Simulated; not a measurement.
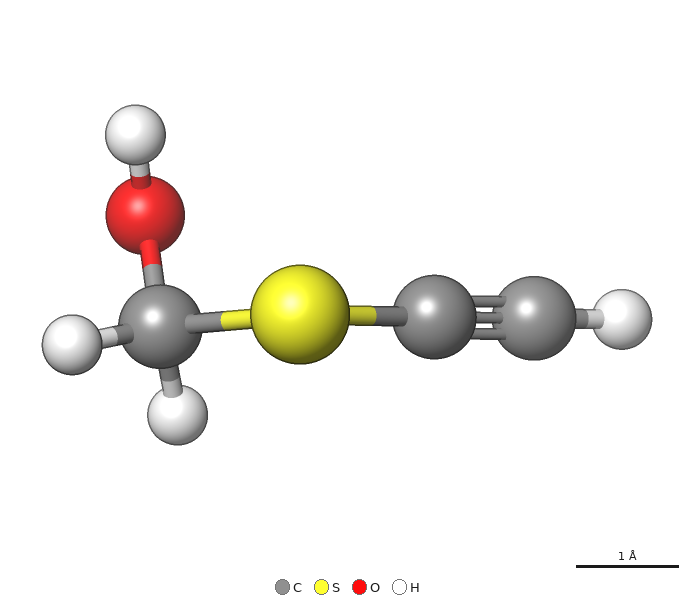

The picture shows the input geometry.

Input file:

```yaml
crystal:
  periodic: [false, false, false]
  atoms:
    - {symbol: C, position_ang: [1.558664, 1.794840, -0.678963]}
    - {symbol: C, position_ang: [1.300840, 0.739107, -0.159204]}
    - {symbol: S, position_ang: [1.008102, -0.727172, 0.595240]}
    - {symbol: C, position_ang: [-0.699685, -1.069881, 0.041136]}
    - {symbol: O, position_ang: [-1.660408, -0.198007, 0.525563]}
    - {symbol: H, position_ang: [1.780490, 2.727752, -1.140379]}
    - {symbol: H, position_ang: [-0.726084, -1.014165, -1.045819]}
    - {symbol: H, position_ang: [-0.854028, -2.109229, 0.358436]}
    - {symbol: H, position_ang: [-1.619291, -0.189446, 1.486891]}
basis:
  gaussian: {orbitals: "6-31G*"}
hamiltonian: {xc: {name: revPBE}, dispersion: d3bj}
md: {timestep: 0.5 fs, n_steps: 20, ensemble: nve, temperature: 1500, initial_velocities: maxwell_boltzmann, seed: 707}
```

It was started with:

```sh
dft run in.yaml --threads 2 --pin off --events-out ev --progress --plain --max-ram 4352MiB
```

Result (its end):

```
mean field -16051.50456027 eV, -589.8819124892 hartree, gradient 1.3e-5 eV, S^2 0.000000; 1 other end points of the search recorded, 0 dependent functions left out
the calculation of the forces begins
reference -16051.50459383 eV, -589.8819137225 hartree; 23, 23 occupied and 64, 64 virtual orbitals, 1014 factors
md step    20: t =    10.00 fs  T =  1099.3 K  F+E_penalty+E_count = -16051.96393258 eV  E_kin = 0.994671 eV  conserved = -16050.96926164 eV  (29 SCF iters, 3 dispersion substeps)
Total energy: -16051.96396614 eV, -589.8987953436 hartree
Atom 0 at     1.498959     1.870338    -0.730810 Å, force    -0.020811    -1.894420     1.139359 eV/Å
Atom 1 at     1.445183     0.778173    -0.116721 Å, force    -0.836855     0.577301    -0.736930 eV/Å
Atom 2 at     1.072774    -0.782130     0.586814 Å, force     0.629071     1.084739     0.370052 eV/Å
Atom 3 at    -0.797268    -1.112951     0.114079 Å, force     0.790701     2.242276     0.020044 eV/Å
Atom 4 at    -1.737093    -0.139748     0.486617 Å, force     0.317973    -0.332464    -0.418703 eV/Å
Atom 5 at     1.610833     2.864998    -1.129075 Å, force     0.054291    -0.099050     0.030509 eV/Å
Atom 6 at    -0.605679    -0.968517    -0.939881 Å, force    -0.744911    -0.741575    -0.748031 eV/Å
Atom 7 at    -0.945222    -2.092571     0.546832 Å, force    -0.163560    -0.759089    -0.219054 eV/Å
Atom 8 at    -2.164382    -0.417604     1.309796 Å, force    -0.025899    -0.077717     0.562753 eV/Å
Dipole moment:    -0.496755    -0.243214     0.095729 e Å
```

The calculation finished and met its thresholds.

The run behind this (9 atoms in its input) needed 26 s on 2 threads of Arm Neoverse V2. The host was shared, and the program was a development build.
